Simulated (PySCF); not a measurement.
C5H16OSi2 (SMILES COCCCC([SiH3])[SiH3])

```xyz
24

C    -3.8675    0.7103    0.1816
O    -2.5431    0.5921   -0.2594
C    -2.0140   -0.7024   -0.0791
C    -0.5780   -0.7326   -0.5915
C     0.3408    0.1477    0.2523
C     1.7524    0.2850   -0.3234
Si    2.7349    1.5722    0.6831
Si    2.6651   -1.3817   -0.4654
H    -4.5281    0.0117   -0.3490
H    -4.1787    1.7318   -0.0281
H    -3.9504    0.5170    1.2594
H    -2.0424   -0.9746    0.9886
H    -2.6281   -1.4338   -0.6300
H    -0.2264   -1.7656   -0.5818
H    -0.5747   -0.3762   -1.6232
H    -0.1251    1.1340    0.3256
H     0.3972   -0.2643    1.2639
H     1.6560    0.6853   -1.3391
H     2.9182    1.0974    2.0570
H     1.9952    2.8376    0.7144
H     4.0431    1.7959    0.0659
H     2.5789   -2.0986    0.8097
H     4.0702   -1.1444   -0.8021
H     2.0929   -2.2242   -1.5220
```

Geometry: GFN2-xTB.

These are results of PySCF 2.14.0, PBE0/pcSseg-1, SCF density, gas phase, non-relativistic, not measurements.

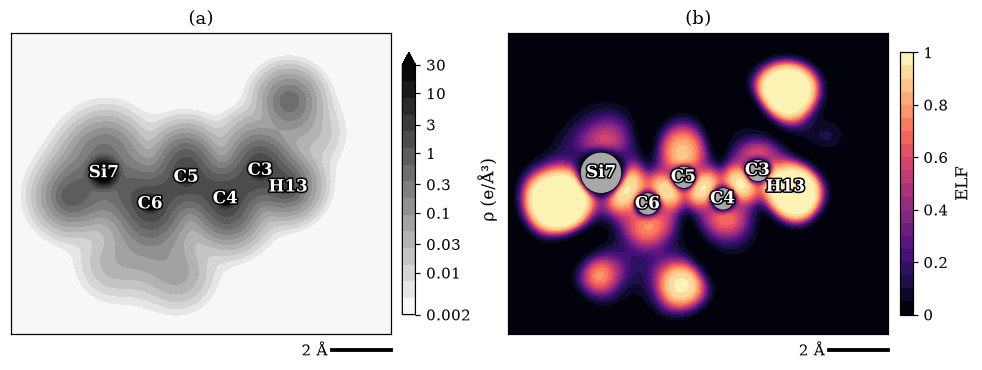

Figure 1. (a) total electron density; (b) electron localisation function on the plane of atoms C4, C3 and H13. Grey discs cover the atomic cores in the ELF map.

**What do the fields say about this system?**

The plane passes through C, Si and H nuclei. C–C (1.53 Å): the density is about 1.7 e/Å³ at the midpoint; the ELF peaks at about 0.95 between the atoms (localised, covalent bonding). C–Si (1.91 Å): ρ at the midpoint is about 0.89 e/Å³; the ELF peaks at about 0.95 between the atoms (localised, covalent bonding). C–H (1.10 Å): the density is about 2 e/Å³ at the midpoint; the ELF climbs to about 1 towards the hydrogen, as it does in any bond to H (a covalent bond by its length).

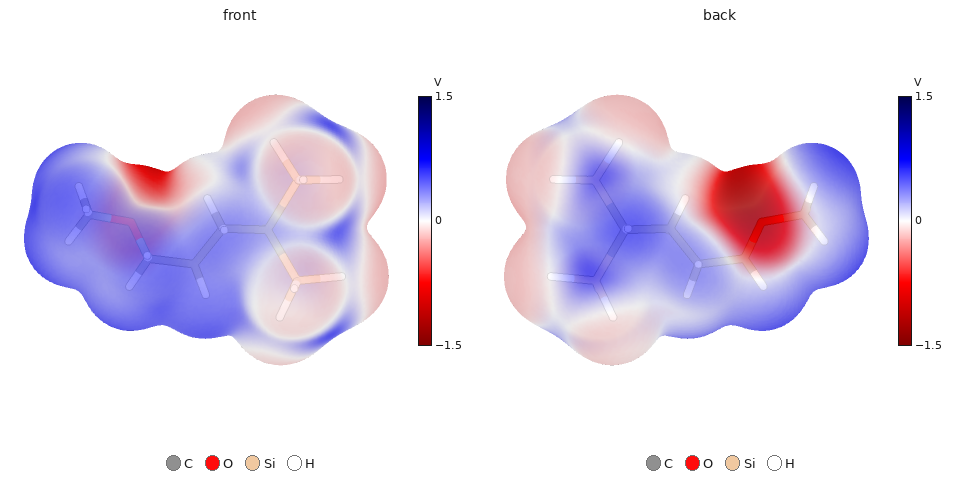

Figure 2. The electrostatic potential painted on the density surface at 0.001 e/bohr³, seen from the front and from behind; red is negative and blue positive.

**Which sites attract a positive test charge, and which a negative one?**

A positive charge is drawn to the negative regions and a negative charge to the positive ones. The most negative region (about −1.2 V) lies over O2, the most positive (about +0.6 V) over the C, H and Si atoms. O2 is a likely acceptor of a hydrogen bond.

Time and hardware: the PBE0/pcSseg-1 NMR shielding run behind this (24 atoms in its input) needed 1.8 min of wall time on one thread of Arm Neoverse N1, with a peak memory of 1.1 GiB. The host was shared with other jobs.
